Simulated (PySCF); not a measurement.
# Single-point calculation, with input and output: SiH₄S

- system: SiH₄S
- method: RKS r2SCAN-D4/def2-TZVPP, density fitting (PySCF 2.14.0)

The geometry is the reactant side of a reaction. The reaction was set up to form H2–H4 and to break Si1–H2 and S3–H4 (atoms counted from 1 in the order of the input); sticks are drawn by distance alone. The geometry comes from this level: PBE0-D4/def2-TZVP.

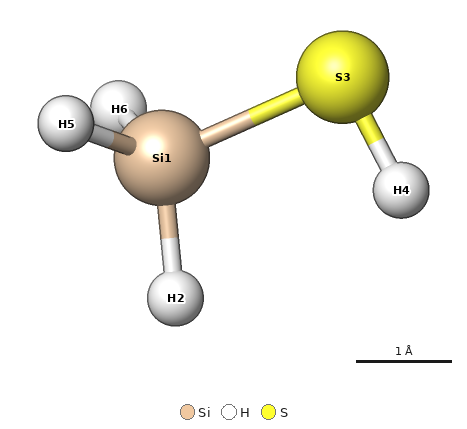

*The input geometry (ball-and-stick view, seen at a tilt; atoms are numbered from 1 in the order of the input).*

### Input file
```python
import json, numpy as np
from pyscf import gto, scf, dft, mp, cc
EV, BOHR = 27.211386245988, 0.529177210903
mol = gto.M(atom="""
Si -0.151846 0.430318 0.272218
H -1.318965 0.394915 -0.643158
S 1.148575 -1.205732 -0.213876
H 0.368644 -1.645020 -1.212741
H -0.612596 0.314876 1.678161
H 0.568449 1.718792 0.118279
""", basis="def2-tzvpp", charge=0, spin=0, max_memory=7225, verbose=0)
def mean_field(mol, dm=None):
    mf = dft.RKS(mol, xc="r2scan").density_fit()
    mf.conv_tol = 1e-9; mf.grids.level = 4
    mf.kernel(dm0=dm)
    if not mf.converged: mf = mf.newton().run(mf.mo_coeff, mf.mo_occ)
    assert mf.converged
    return mf
def d4(mol):
    from pyscf.dispersion.dftd4 import DFTD4Dispersion
    real = gto.M(atom=[(mol.atom_pure_symbol(i), mol.atom_coord(i)) for i in range(6)], unit='B', charge=mol.charge, spin=None, basis='def2-svp', verbose=0)
    r = DFTD4Dispersion(real, xc="r2scan", atm=True).get_dispersion(grad=True); return r["energy"], r["gradient"]
def energy_and_gradient(mol, dm=None):
    mf = mean_field(mol, dm); e, g = d4(mol)
    return mf, (mf.e_tot + e) * EV, (mf.nuc_grad_method().kernel()[:6] + g) * EV / BOHR
out = {}
mf = mean_field(mol); e = d4(mol)[0]
out.update(energy=(mf.e_tot + e) * EV, converged=True, dispersion=e * EV)
out['s2'] = mf.spin_square()[0]; out['nelec'] = mol.nelec
print(f"Total energy {out['energy']:.6f} eV, <S^2> {out['s2']:.4f}")
json.dump(out, open("out.json", "w"), default=float)
```

Machine: 4 threads of Oxide Virtual Turin-like, 27 GiB of memory available, shared host.

Launched with:
```bash
OMP_NUM_THREADS=4 python run.py
```

### What the program printed
```
Total energy -18777.781352 eV, <S^2> 0.0000
```

### Summary

```json
{"quantity": "outcome", "value": "converged"}
{"quantity": "total energy", "value": "−18777.7814 eV"}
{"quantity": "dispersion energy", "value": "−0.0214 eV"}
{"quantity": "wall time", "value": "9.8 s (CPU time 32 s)"}
{"quantity": "peak memory", "value": "0.56 GiB"}
```
